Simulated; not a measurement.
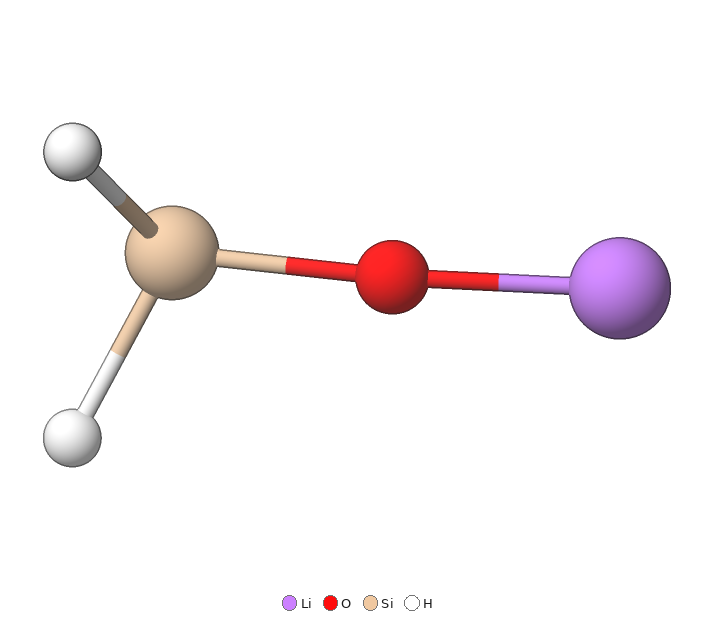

State: neutral, doublet. The geometry was computed by an optimisation with PBE0-D4/def2-TZVP. No frequency run is at hand to confirm it as a minimum. Level of theory: UKS B3LYP-D4/def2-TZVPP.

Predict the main results.

The species is H₂LiOSi.
- ⟨S²⟩ of the determinant: 0.752

The B3LYP-D4/def2-TZVPP run behind this (5 atoms in its input) needed 1.8 s on 2 threads of Arm Neoverse V2. The host was shared with other jobs. The program was a development build.
